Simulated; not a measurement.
**C2F6 (hexafluoroethane) at BHLYP/6-31G(d) (spherical functions)**

What is the vertical singlet–triplet gap of C2F6 (hexafluoroethane) at BHLYP/6-31G* (spherical functions)? 

The calculation is run with an electronic-structure code.

48 further runs of the same task are left out: 10 that didn't finish, 38 set aside as unsound or not needed. Runs told in other sessions of the task aren't counted.

## Step 1: The system as given

The species is C2F6 (8 atoms), meant as a singlet with charge 0. SMILES: `FC(F)(F)C(F)(F)F`. The shape is that of a PBE0-D4/def2-TZVP optimisation.

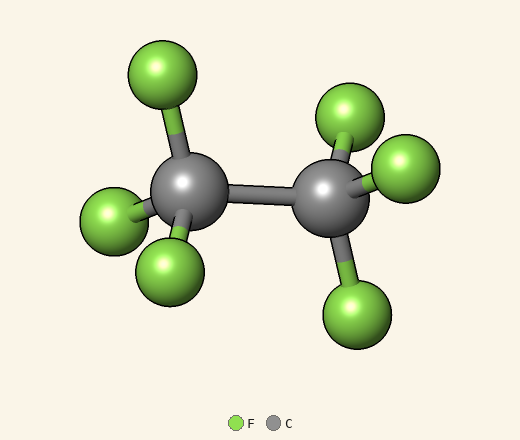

Viewed from a chosen angle; fluorine green, carbon grey.

## Step 2: A single-point energy at BHLYP/6-31G(d) (spherical functions)

Contents of run.yaml:

```yaml
crystal:
  periodic: [false, false, false]
  atoms:
    - symbol: F
      position_ang: [1.065570, -0.767260, 1.152000]
    - symbol: C
      position_ang: [0.662650, -0.397300, -0.054910]
    - symbol: F
      position_ang: [1.596070, 0.361280, -0.610920]
    - symbol: F
      position_ang: [0.478560, -1.476610, -0.801220]
    - symbol: C
      position_ang: [-0.662670, 0.397270, 0.054890]
    - symbol: F
      position_ang: [-0.477000, 1.479670, 0.796360]
    - symbol: F
      position_ang: [-1.068680, 0.762200, -1.152500]
    - symbol: F
      position_ang: [-1.594500, -0.359250, 0.616310]
basis:
  gaussian:
    orbitals: 6-31G_st_-spherical.json
hamiltonian:
  xc: {name: BHLYP}
accuracy: high
output:
  orbitals: {seedname: orbitals}
```

The basis set 6-31G* is read from a file made from the Basis Set Exchange's data (not shown).

Launch:

```bash
$ dft run run.yaml --threads 1 --pin off --max-ram 3480MiB --events-out events.jsonl --progress --plain --runs-dir runs
```

Log:

```text
Warning: RAYON_NUM_THREADS=1 ignored (pool sized by the plan → 1); use --threads N
Functional definition: BHLYP
  name "BHLYP"
  parameter a = 0.5
  exchange = (1 - a)*b88_x + a*exact_x
  correlation = lyp_c
2589 factors; integrals over basis functions are off by at most 3.2e-9 eV
mean field evaluation 1: about -18362.4489 eV, gradient 5.6e1 eV
mean field evaluation 2: about -18361.3957 eV, gradient 6.4e1 eV
mean field evaluation 4: about -18367.1948 eV, gradient 3.8e-1 eV
mean field evaluation 8: about -18367.8219 eV, gradient 1.0e-1 eV
mean field evaluation 16: about -18367.8219 eV, gradient 3.6e-6 eV
mean field -18367.82192198 eV, -675.0050054760 hartree, gradient 7.5e-8 eV, S^2 0.000000; 0 other end points of the search recorded, 0 dependent functions left out
reference -18367.82193733 eV, -675.0050060401 hartree; 33, 33 occupied and 79, 79 virtual orbitals, 2589 factors
Total energy: -18367.82193733 eV, -675.0050060401 hartree
```

Run time: 17 s. Hardware: 1 thread of Arm Neoverse V1, shared host; peak memory 0.48 GiB.

## Step 3: The triplet at the same level

Contents of run.yaml:

```yaml
crystal:
  periodic: [false, false, false]
  atoms:
    - {symbol: F, position_ang: [1.065570, -0.767260, 1.152000]}
    - {symbol: C, position_ang: [0.662650, -0.397300, -0.054910]}
    - {symbol: F, position_ang: [1.596070, 0.361280, -0.610920]}
    - {symbol: F, position_ang: [0.478560, -1.476610, -0.801220]}
    - {symbol: C, position_ang: [-0.662670, 0.397270, 0.054890]}
    - {symbol: F, position_ang: [-0.477000, 1.479670, 0.796360]}
    - {symbol: F, position_ang: [-1.068680, 0.762200, -1.152500]}
    - {symbol: F, position_ang: [-1.594500, -0.359250, 0.616310]}
basis:
  gaussian: {orbitals: 6-31G_st_-spherical.json}
magnetization: {spin_polarized: true, initial_magnetization: 2}
hamiltonian: {xc: {name: BHLYP}}
accuracy: high
output: {orbitals: {seedname: orbitals}}
```

The basis set 6-31G* is read from a file made from the Basis Set Exchange's data (not shown).

Launch:

```bash
$ dft run run.yaml --threads 1 --pin off --max-ram 3480MiB --events-out events.jsonl --progress --plain --runs-dir runs
```

Log:

```text
Warning: RAYON_NUM_THREADS=1 ignored (pool sized by the plan → 1); use --threads N
[... 5 set-up lines as earlier in the session ...]
2589 factors; integrals over basis functions are off by at most 3.2e-9 eV
mean field evaluation 1: about -18351.9983 eV, gradient 3.5e1 eV
mean field evaluation 2: about -18350.7620 eV, gradient 4.2e1 eV
mean field evaluation 4: about -18355.9322 eV, gradient 4.4e-1 eV
mean field evaluation 8: about -18356.0076 eV, gradient 1.7e-1 eV
mean field evaluation 16: about -18356.0078 eV, gradient 2.9e-3 eV
mean field evaluation 32: about -18356.0092 eV, gradient 2.7e-4 eV
mean field evaluation 64: about -18355.9194 eV, gradient 4.1e0 eV
mean field -18356.00923932 eV, -674.5708973952 hartree, gradient 5.5e-8 eV, S^2 2.006813; 2 other end points of the search recorded, 0 dependent functions left out
reference -18356.00925555 eV, -674.5708979914 hartree; 34, 32 occupied and 78, 80 virtual orbitals, 2589 factors
Total energy: -18356.00925555 eV, -674.5708979914 hartree
```

Run time: 2.9 min. Hardware: 1 thread of Arm Neoverse V1, shared host; peak memory 0.73 GiB.

## Step 4: What came out

At BHLYP/6-31G* (spherical functions):

| quantity | value |
| --- | --- |
| singlet: total energy | -675.00501 Eh |
| singlet: HOMO energy | -12.77 eV |
| singlet: LUMO energy | 4.38 eV |
| singlet: HOMO–LUMO gap | 17.14 eV |
| triplet: total energy | -674.57090 Eh |
| triplet: HOMO energy (highest over α and β) | -1.11 eV |
| triplet: ⟨S²⟩ | 2.007 |
| vertical energy of the triplet above the singlet | 11.813 eV |

In words: At this shape the triplet lies 11.81 eV (272 kcal/mol) above the singlet.
